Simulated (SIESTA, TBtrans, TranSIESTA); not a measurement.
# Transport through Au(111) with the stacking steps -, first of a series, part 2 of 4

How does the conductance change along a series of junctions, the first being Au(111) with the stacking steps -? The current runs along the third cell vector; the first and last atoms are layers of the leads.

SIESTA 5.4.2, TranSIESTA 5.4.2 and TBtrans 5.4.2; PBE, numerical atomic orbitals (DZP), PseudoDojo norm-conserving files converted to PSML; Green functions with half-infinite leads (the session's first sound run).

So far. Step 2 (One principal layer of the lead): SIESTA lists orbital radii in bohr. The longest on the lead's atoms, 6.13 bohr, is 3.24 Å, so two such orbitals overlap up to 6.49 Å; the nearest atoms of layers two apart are 9.78 Å apart. The projectors of the pseudopotentials let the Hamiltonian reach a little farther than the overlap. Step 3 (Self-consistent junction, 0 V, 14 atoms, case reversed …): The open region is not held to a fixed charge; it ends 0.0023 electron over neutrality, which is small.

## 4. T(E) at 0 V, 14 atoms, case reversed stacking steps 1

This step: PBE, numerical atomic orbitals (DZP), PseudoDojo norm-conserving files converted to PSML; open system by non-equilibrium Green functions (TBtrans 5.4.2).

With the Hamiltonian fixed, the transmission follows on an energy grid along the real axis; no further self-consistency is needed.

The input, TBT.fdf:

```
TS.Voltage 0 eV
%block TBT.k
  18 0 0 0.0
  0 18 0 0.0
  0 0 1 0.0
%endblock TBT.k
%block TBT.Contour.line
  from -1.02 eV to 1.02 eV
  delta 0.04 eV
  method mid-rule
%endblock TBT.Contour.line
TBT.T.Bulk true
TBT.DOS.Gf true
TBT.T.Eig 0
TBT.Elecs.Eta 0.0001 eV
%include DEV.fdf
```

Launch:

```sh
OMP_NUM_THREADS=1 mpirun -n 4 tbtrans TBT.fdf > s0.tbt0.out
```

The program printed:

```text
[set-up: chosen lines alone; mixer, timer, moment and ruler lines and repeats of a warning are left out throughout]
                           *  WELCOME TO TBtrans  *
reinit: Reading from file TBT.fdf
reinit: System Label: DEV
tbt: Number of transport k-points = 164
tbt: Electronic temperature (reference)             =  300.0000 K
tbt: No applied bias
tbt:           >> Electrodes <<
tbt: >> Left
tbt:   Chemical shift                               =    0.000000 eV
tbt:   Electronic temperature                       =  300.000000 K
tbt:   Electrode self-energy imaginary Eta          =  0.1000E-03 eV
tbt: >> Right
tbt:   Chemical shift                               =    0.000000 eV
tbt:   Electronic temperature                       =  300.000000 K
tbt:   Electrode self-energy imaginary Eta          =  0.1000E-03 eV
ts:              >> TBtrans contour <<
 Left principal cell is perfect!
 Right principal cell is perfect!
Region (8): [A]-device
  [ 4 -- 11 ]
  [ 1 -- 3 ]
  [ 4 -- 5 ]
  [ 12 -- 14 ]
  [ 10 -- 11 ]
Region (5): [TRI] device region
tbt: [memory] sum of electrode and sparse: 3.548 MB
tbt: Estimated file size of DEV.TBT.nc: 8.591 MB
[...]
Currents (ensure entire Fermi function window):
Left -> Right, V [V] / I [A]:  0.00000     V /  0.00000     A
Left -> Right, V [V] / P [W]:  0.00000     V /  0.00000     W
```

It took 42 s on 4 MPI ranks of Arm Neoverse V2, shared host; peak memory 0.17 GiB.

This step gave:

```yaml
transmission_at_the_fermi_level: 0.7640
open_channels_of_the_lead: 0.8053
conductance: 0.7639 G₀
conductance_per_area: 7.86e14 S/m²
thermopower: -0.7556 μV/K
```

One spin. Transmission against energy, zero at the Fermi level:

```
energy (eV)  transmission
     -1.000         0.628
     -0.800         0.653
     -0.600         0.655
     -0.400         0.667
     -0.200         0.760
      0.000         0.764
      0.200         0.781
      0.400         0.797
      0.600         0.838
      0.800         0.870
      1.000         0.879
```

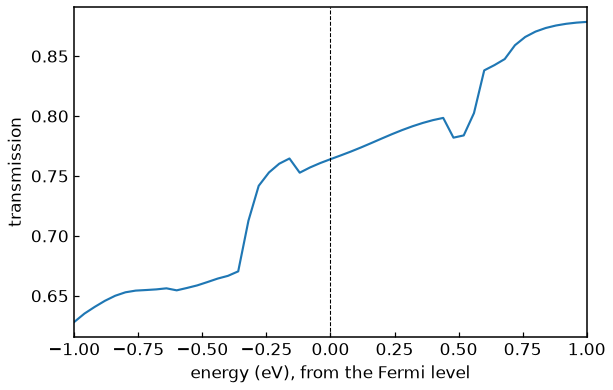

Transmission, plotted against energy.

At the mean Fermi level; k in fractions of b1, b2. Transmission by k, the first 40 of 164 rows:

```
      k1         k2    weight         t
 -0.4444   6.24e-17  0.006173    0.9968
 -0.3889  -1.18e-17  0.006173    0.9999
 -0.3333   4.86e-17  0.006173    0.9999
 -0.2778   3.11e-17  0.006173    0.9999
 -0.2222   3.12e-17  0.006173    0.9999
 -0.1667   2.43e-17  0.006173    0.9999
 -0.1111   1.56e-17  0.006173    0.9998
-0.05556   7.80e-18  0.006173   1.17e-8
       0          0  0.003086  2.30e-10
     0.5  -2.33e-17  0.003086  0.003547
 -0.4444    0.05556  0.006173    0.1973
 -0.3889    0.05556  0.006173    0.9997
 -0.3333    0.05556  0.006173    0.9999
 -0.2778    0.05556  0.006173    0.9999
 -0.2222    0.05556  0.006173    0.9999
 -0.1667    0.05556  0.006173    0.9999
 -0.1111    0.05556  0.006173    0.9999
-0.05556    0.05556  0.006173    0.9996
       0    0.05556  0.006173   1.17e-8
 0.05556    0.05556  0.006173   1.17e-8
  0.1111    0.05556  0.006173    0.9996
  0.1667    0.05556  0.006173    0.9999
  0.2222    0.05556  0.006173    0.9999
  0.2778    0.05556  0.006173    0.9999
  0.3333    0.05556  0.006173    0.9999
  0.3889    0.05556  0.006173    0.9999
  0.4444    0.05556  0.006173    0.9997
     0.5    0.05556  0.006173    0.1971
 -0.4444     0.1111  0.006173  4.05e-14
 -0.3889     0.1111  0.006173    0.9343
 -0.3333     0.1111  0.006173    0.9998
 -0.2778     0.1111  0.006173    0.9999
 -0.2222     0.1111  0.006173    0.9999
 -0.1667     0.1111  0.006173    0.9999
 -0.1111     0.1111  0.006173    0.9999
-0.05556     0.1111  0.006173    0.9999
       0     0.1111  0.006173    0.9998
 0.05556     0.1111  0.006173    0.9996
  0.1111     0.1111  0.006173    0.9998
  0.1667     0.1111  0.006173    0.9999
```

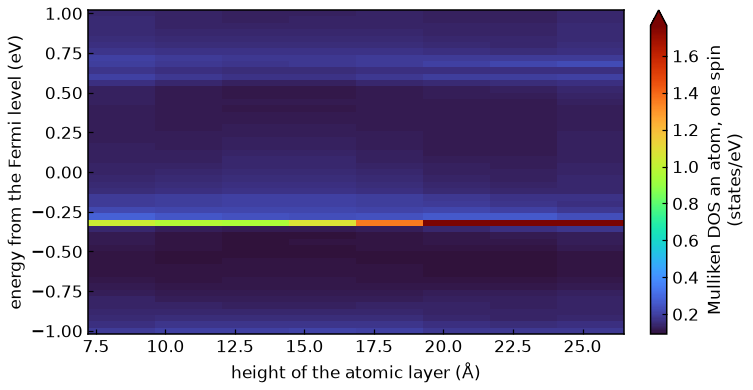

Mulliken DOS an atom, one spin over height of the atomic layer and energy from the Fermi level.

One spin. The open channels of the lead by energy, zero at the Fermi level:

```
energy (eV)  open channels of the lead
     -1.000                      0.669
     -0.920                      0.669
     -0.800                      0.670
     -0.720                      0.670
     -0.600                      0.676
     -0.520                      0.676
     -0.400                      0.713
     -0.320                      0.803
     -0.200                      0.824
     -0.120                      0.805
      0.000                      0.805
      0.120                      0.805
      0.200                      0.805
      0.320                      0.805
      0.400                      0.805
      0.480                      0.805
      0.600                      0.861
      0.720                      0.879
      0.800                      0.879
      0.880                      0.879
      1.000                      0.879
```

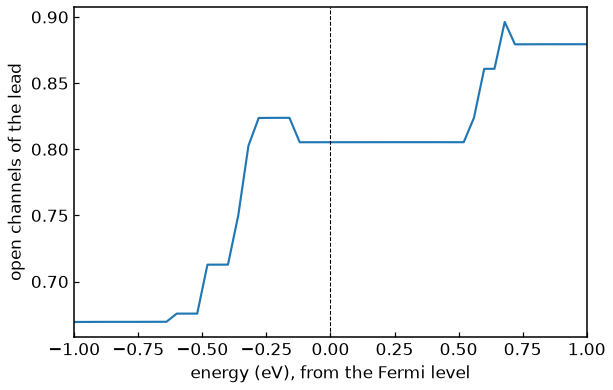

Open channels of the lead against energy.

The density of states, device has structure finer than the step of the table below, so its rows give means over 0.2 eV, whole bins alone (the curve runs from -1 to 1 eV). Peaks (eV: height): -0.32: 11.3.

One spin; device region. Table of density of states, device by energy, zero at the Fermi level; means over each step:

```
energy (eV)  density of states, device (states/eV)
       -0.8                                   1.01
       -0.6                                  0.807
       -0.4                                   2.52
       -0.2                                   2.04
        0.0                                   1.12
        0.2                                  0.981
        0.4                                  0.940
        0.6                                   1.29
        0.8                                   1.28
```

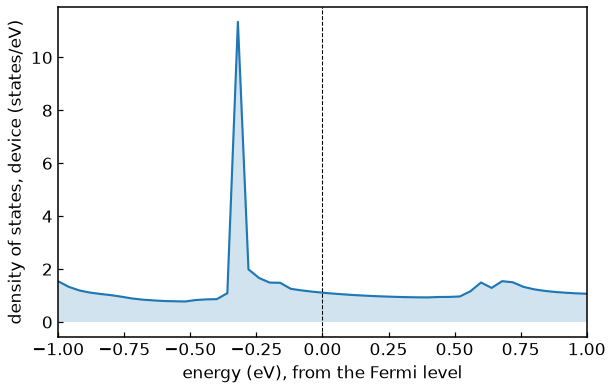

Density of states, device, plotted against energy.

The conductance is 0.764 G0. By hand: With G0 = 2e²/h = 77.48 µS, G = 0.764 × 77.48 µS = 59.2 µS, a resistance of 16.9 kΩ a cell. Mott's formula S = −(π²k²T/3e) d ln T/dE has the factor 7.33 µV/K × eV at 300 K; T(−0.05 eV) = 0.7598 and T(+0.05 eV) = 0.7679 give a slope of 0.106 per eV and S ≈ -0.779 µV/K, against -0.756 from the full integral. Per area that is a resistance of 0.00127 Ω µm², or 0.0655 fΩ m² once the contact resistance of the lead's 0.8054 channels (thermal mean) is taken off.

## 5. Self-consistent junction, 0 V, 16 atoms, case reversed stacking steps 2

This step: PBE, numerical atomic orbitals (DZP), PseudoDojo norm-conserving files converted to PSML; open system by non-equilibrium Green functions (TranSIESTA 5.4.2).

System of this step: Au(111) with the stacking steps - -. The cell holds 16 atoms: 16 Au. Cell: a = 2.949 Å, b = 2.949 Å, c = 38.521 Å, α = 90.0°, β = 90.0°, γ = 60.0°. Regions: left electrode layer, 3 atoms (3 Au); scattering region, 10 atoms (10 Au); right electrode layer, 3 atoms (3 Au). The structure's axis is c.

Changed here: reversed stacking steps 2.

The input, DEV.fdf:

```
SystemLabel DEV
NumberOfAtoms 16
NumberOfSpecies 1
%block ChemicalSpeciesLabel
  1 79 Au
%endblock ChemicalSpeciesLabel
LatticeConstant 1.0 Ang
%block LatticeVectors
  2.948635 0.000000 0.000000
  1.474318 2.553593 0.000000
  0.000000 0.000000 38.520810
%endblock LatticeVectors
AtomicCoordinatesFormat Ang
%block AtomicCoordinatesAndAtomicSpecies
  0.000000 0.000000 1.203775 1
  1.474318 0.851198 3.611326 1
  2.948635 1.702395 6.018877 1
  0.000000 0.000000 8.426427 1
  1.474318 0.851198 10.833978 1
  2.948635 1.702395 13.241528 1
  1.474318 0.851198 15.649079 1
  0.000000 0.000000 18.056630 1
  1.474318 0.851198 20.464180 1
  2.948635 1.702395 22.871731 1
  0.000000 0.000000 25.279282 1
  1.474318 0.851198 27.686832 1
  2.948635 1.702395 30.094383 1
  0.000000 0.000000 32.501933 1
  1.474318 0.851198 34.909484 1
  2.948635 1.702395 37.317035 1
%endblock AtomicCoordinatesAndAtomicSpecies
XC.Functional GGA
XC.Authors PBE
PAO.BasisSize DZP
PAO.EnergyShift 0.01 Ry
PAO.SplitNorm 0.15
Mesh.Cutoff 300 Ry
ElectronicTemperature 300 K
Spin non-polarized
MaxSCFIterations 200
SCF.MustConverge true
SCF.DM.Tolerance 0.002
SCF.H.Tolerance 0.03 eV
TS.SCF.DM.Tolerance 0.0001
TS.SCF.H.Tolerance 2.205e-04 Ry
SCF.Mixer.Method Pulay
SCF.Mixer.Weight 0.05
SCF.Mixer.History 10
WriteMullikenPop 1
%block kgrid.MonkhorstPack
  10 0 0 0.0
  0 10 0 0.0
  0 0 2 0.0
%endblock kgrid.MonkhorstPack
%block TS.Elecs
  Left
  Right
%endblock TS.Elecs
%block TS.Elec.Left
  HS ELEC.TSHS
  DM-init bulk
  chemical-potential Left
  semi-inf-direction -A3
  electrode-position 1
  bulk true
  Eta 0.0001 eV
  Out-of-core true
  tbt.Out-of-core false
%endblock TS.Elec.Left
%block TS.Elec.Right
  HS ELEC.TSHS
  DM-init bulk
  chemical-potential Right
  semi-inf-direction +A3
  electrode-position end -1
  bulk true
  Eta 0.0001 eV
  Out-of-core true
  tbt.Out-of-core false
%endblock TS.Elec.Right
%block TS.ChemPots
  Left
  Right
%endblock TS.ChemPots
%block TS.ChemPot.Left
  mu V/2
  contour.eq
    begin
      C-Left
      T-Left
    end
%endblock TS.ChemPot.Left
%block TS.Contour.C-Left
  part circle
  from -130.0 eV + V/2 to -10 kT + V/2
  points 40
  method g-legendre
%endblock TS.Contour.C-Left
%block TS.Contour.T-Left
  part tail
  from prev to inf
  points 10
  method g-fermi
%endblock TS.Contour.T-Left
%block TS.ChemPot.Right
  mu -V/2
  contour.eq
    begin
      C-Right
      T-Right
    end
%endblock TS.ChemPot.Right
%block TS.Contour.C-Right
  part circle
  from -130.0 eV - V/2 to -10 kT - V/2
  points 40
  method g-legendre
%endblock TS.Contour.C-Right
%block TS.Contour.T-Right
  part tail
  from prev to inf
  points 10
  method g-fermi
%endblock TS.Contour.T-Right
TS.Elecs.Neglect.Principal true
TS.Contours.Eq.Pole 2.5 eV
%block TS.Contours.nEq
  neq
%endblock TS.Contours.nEq
%block TS.Contour.nEq.neq
  part line
  from -|V|/2 - 5 kT to |V|/2 + 5 kT
  delta 0.02 eV
  method mid-rule
%endblock TS.Contour.nEq.neq
Diag.ParallelOverK true
SaveElectrostaticPotential true
DM.UseSaveDM true
SolutionMethod transiesta
TS.Voltage 0 eV
TS.SCF.dQ.Converge false
TS.Contours.nEq.Eta 0.005 eV
```

Launch:

```sh
OMP_NUM_THREADS=1 mpirun -n 4 siesta DEV.fdf > s1.scf0.out
```

The program printed:

```text
[...]
initatomlists: Number of atoms, orbitals, and projectors:     16   304   400
siesta: k-grid: Number of k-points = 116
ts: Voltage                                         =    0.0000 Volts
Attempting to read DM, EDM from TSDE file... Failed...
Attempting to read DM from file... Failed...
InitMesh: MESH = 30 x 30 x 432 = 388800
[...]
iscf     Eharris(eV)        E_KS(eV)     FreeEng(eV)     dDmax    Ef(eV) dHmax(eV)
[...]
ts-scf:    9   -71833.249399   -71833.253172   -71833.253172  0.000242 -2.858377  0.006825
[...]
ts-scf:   11   -71833.255681   -71833.254312   -71833.254312  0.000121 -2.858377  0.010997
ts-q:   189.577    56.579     0.423    56.579     0.422  0.163E-02
ts-scf:   12   -71833.254223   -71833.254341   -71833.254341  0.000033 -2.858377  0.001728
[...]
SCF Convergence by DM+H criterion
max |DM_out - DM_in|         :     0.0000328213
max |H_out - H_in|      (eV) :     0.0017275353
     Q(TS) - Q(dev)          :     0.0016258242
SCF cycle converged after 12 iterations
Total charge                  [Q]  :    304.00163
Excess charge                [dQ]  :  1.62582E-03
siesta:         Total =  -64503.625574
siesta:         Fermi =      -2.858377
Job completed
```

Run time: 1.8 min. Hardware: 4 MPI ranks; peak memory 0.85 GiB.

The open region is not held to a fixed charge; it ends 0.0016 electron over neutrality, which is small.

## 6. T(E) at 0 V, 16 atoms, case reversed stacking steps 2

This step: PBE, numerical atomic orbitals (DZP), PseudoDojo norm-conserving files converted to PSML; open system by non-equilibrium Green functions (TBtrans 5.4.2).

TBT.fdf is that of step 4.

Launch:

```sh
OMP_NUM_THREADS=1 mpirun -n 4 tbtrans TBT.fdf > s1.tbt0.out
```

The program printed:

```text
[set-up: chosen lines alone; mixer, timer, moment and ruler lines and repeats of a warning are left out throughout]
                           *  WELCOME TO TBtrans  *
reinit: Reading from file TBT.fdf
reinit: System Label: DEV
tbt: Number of transport k-points = 164
tbt: Electronic temperature (reference)             =  300.0000 K
tbt: No applied bias
tbt:           >> Electrodes <<
tbt: >> Left
tbt:   Chemical shift                               =    0.000000 eV
tbt:   Electronic temperature                       =  300.000000 K
[...]
tbt:   Electronic temperature                       =  300.000000 K
tbt:   Electrode self-energy imaginary Eta          =  0.1000E-03 eV
ts:              >> TBtrans contour <<
 Left principal cell is perfect!
 Right principal cell is perfect!
Region (10): [A]-device
  [ 4 -- 13 ]
  [ 1 -- 3 ]
  [ 4 -- 5 ]
  [ 14 -- 16 ]
  [ 12 -- 13 ]
Region (6): [TRI] device region
tbt: [memory] sum of electrode and sparse: 3.944 MB
tbt: Estimated file size of DEV.TBT.nc: 9.804 MB
[...]
Currents (ensure entire Fermi function window):
Left -> Right, V [V] / I [A]:  0.00000     V /  0.00000     A
Left -> Right, V [V] / P [W]:  0.00000     V /  0.00000     W
```

Run time: 44 s. Hardware: 4 MPI ranks; peak memory 0.22 GiB.

One spin. Transmission against energy, zero at the Fermi level:

```
energy (eV)  transmission
     -1.000         0.656
     -0.800         0.653
     -0.600         0.663
     -0.400         0.671
     -0.200         0.780
      0.000         0.795
      0.120         0.802
      0.200         0.801
      0.400         0.789
      0.600         0.828
      0.800         0.867
      1.000         0.871
```

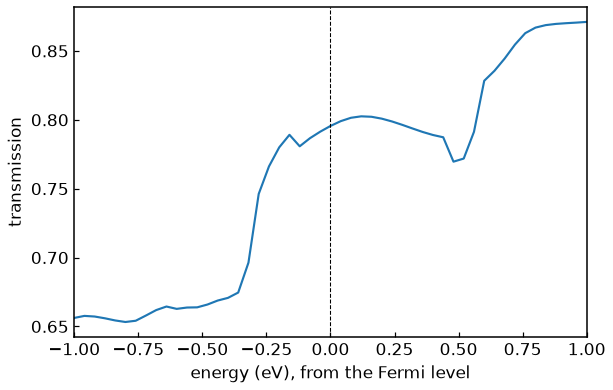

Transmission against energy.

The conductance is 0.795 G0, 4.1 % over that of the case reversed stacking steps 1. Per area that is a resistance of 0.00122 Ω µm².

## 7. The junction at zero bias, 15 atoms, case reversed stacking steps 3

This step: PBE, numerical atomic orbitals (DZP), PseudoDojo norm-conserving files converted to PSML; open system by non-equilibrium Green functions (TranSIESTA 5.4.2).

System of this step: Au(111) with the stacking steps - - -. The cell holds 15 atoms: 15 Au. Its edges and angles: a = 2.949 Å, b = 2.949 Å, c = 36.113 Å, α = 90.0°, β = 90.0°, γ = 60.0°. Regions: left electrode layer, 3 atoms (3 Au); scattering region, 9 atoms (9 Au); right electrode layer, 3 atoms (3 Au). The structure's axis is c.

Changed here: reversed stacking steps 3.

Changes to DEV.fdf since step 5:

```diff
@@ -1,3 +1,3 @@
 SystemLabel DEV
-NumberOfAtoms 16
+NumberOfAtoms 15
 NumberOfSpecies 1
@@ -10,3 +10,3 @@
   1.474318 2.553593 0.000000
-  0.000000 0.000000 38.520810
+  0.000000 0.000000 36.113259
 %endblock LatticeVectors
@@ -22,10 +22,9 @@
   0.000000 0.000000 18.056630 1
-  1.474318 0.851198 20.464180 1
-  2.948635 1.702395 22.871731 1
-  0.000000 0.000000 25.279282 1
-  1.474318 0.851198 27.686832 1
-  2.948635 1.702395 30.094383 1
-  0.000000 0.000000 32.501933 1
-  1.474318 0.851198 34.909484 1
-  2.948635 1.702395 37.317035 1
+  2.948635 1.702395 20.464180 1
+  0.000000 0.000000 22.871731 1
+  1.474318 0.851198 25.279282 1
+  2.948635 1.702395 27.686832 1
+  0.000000 0.000000 30.094383 1
+  1.474318 0.851198 32.501933 1
+  2.948635 1.702395 34.909484 1
 %endblock AtomicCoordinatesAndAtomicSpecies
```

Launch:

```sh
OMP_NUM_THREADS=1 mpirun -n 4 siesta DEV.fdf > s2.scf0.out
```

The program printed:

```text
[...]
initatomlists: Number of atoms, orbitals, and projectors:     15   285   375
siesta: k-grid: Number of k-points = 116
ts: Voltage                                         =    0.0000 Volts
Attempting to read DM, EDM from TSDE file... Failed...
Attempting to read DM from file... Failed...
InitMesh: MESH = 30 x 30 x 384 = 345600
[...]
iscf     Eharris(eV)        E_KS(eV)     FreeEng(eV)     dDmax    Ef(eV) dHmax(eV)
[...]
ts-scf:   11   -67801.814581   -67801.799375   -67801.799375  0.000745 -2.834014  0.177530
[...]
ts-scf:   13   -67801.790262   -67801.787104   -67801.787104  0.000146 -2.834014  0.001354
ts-q:   170.578    56.579     0.423    56.579     0.423  0.320E-02
ts-scf:   14   -67801.787326   -67801.787215   -67801.787215  0.000010 -2.834014  0.001337
[...]
SCF Convergence by DM+H criterion
max |DM_out - DM_in|         :     0.0000095985
max |H_out - H_in|      (eV) :     0.0013374538
     Q(TS) - Q(dev)          :     0.0031958855
SCF cycle converged after 14 iterations
Total charge                  [Q]  :    285.00320
Excess charge                [dQ]  :  3.19589E-03
siesta:         Total =  -60472.158447
siesta:         Fermi =      -2.834014
Job completed
```

Elapsed: 1.7 min, on 4 MPI ranks; peak memory 0.83 GiB.

The open region is not held to a fixed charge; it ends 0.0032 electron over neutrality, which is small.

## 8. T(E) at 0 V, 15 atoms, case reversed stacking steps 3

This step: PBE, numerical atomic orbitals (DZP), PseudoDojo norm-conserving files converted to PSML; open system by non-equilibrium Green functions (TBtrans 5.4.2).

TBT.fdf is that of step 6.

Launch:

```sh
OMP_NUM_THREADS=1 mpirun -n 4 tbtrans TBT.fdf > s2.tbt0.out
```

The program printed:

```text
[set-up: chosen lines alone; mixer, timer, moment and ruler lines and repeats of a warning are left out throughout]
                           *  WELCOME TO TBtrans  *
reinit: Reading from file TBT.fdf
reinit: System Label: DEV
tbt: Number of transport k-points = 164
tbt: Electronic temperature (reference)             =  300.0000 K
tbt: No applied bias
tbt:           >> Electrodes <<
tbt: >> Left
tbt:   Chemical shift                               =    0.000000 eV
tbt:   Electronic temperature                       =  300.000000 K
[...]
tbt:   Electronic temperature                       =  300.000000 K
tbt:   Electrode self-energy imaginary Eta          =  0.1000E-03 eV
ts:              >> TBtrans contour <<
 Left principal cell is perfect!
 Right principal cell is perfect!
Region (9): [A]-device
  [ 4 -- 12 ]
  [ 1 -- 3 ]
  [ 4 -- 5 ]
  [ 13 -- 15 ]
  [ 11 -- 12 ]
Region (6): [TRI] device region
tbt: [memory] sum of electrode and sparse: 3.746 MB
tbt: Estimated file size of DEV.TBT.nc: 9.198 MB
[...]
Currents (ensure entire Fermi function window):
Left -> Right, V [V] / I [A]:  0.00000     V /  0.00000     A
Left -> Right, V [V] / P [W]:  0.00000     V /  0.00000     W
```

Wall time 43 s (4 MPI ranks); peak memory 0.19 GiB.

One spin. Table of transmission by energy, zero at the Fermi level:

```
energy (eV)  transmission
     -1.000         0.629
     -0.920         0.632
     -0.800         0.645
     -0.720         0.652
     -0.600         0.649
     -0.520         0.649
     -0.400         0.652
     -0.320         0.676
     -0.200         0.794
     -0.160         0.805
     -0.120         0.794
      0.000         0.795
      0.120         0.783
      0.200         0.779
      0.320         0.777
      0.400         0.779
      0.480         0.767
      0.600         0.837
      0.720         0.865
      0.800         0.874
      0.880         0.876
      1.000         0.872
```

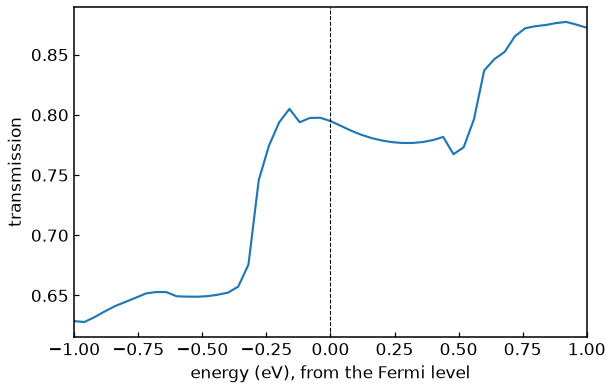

Transmission, plotted against energy.

The conductance is 0.794 G0, 3.9 % over that of the case reversed stacking steps 1. Per area that is a resistance of 0.00122 Ω µm².

(Continued in part 3 of 4.)

[Logs are printed without paths, hosts, clocks, repeated set-up lines and the standing remarks that a program may print on its own settings, such as how far it seeks lower states.]

[Hosts, paths, dates, database ids (printed as entryN), source tags and the programs' standing remarks are cut or masked in the printed files.]

[The hand estimate by Mott's formula is printed only where it lies within 25 % of the full integral.]
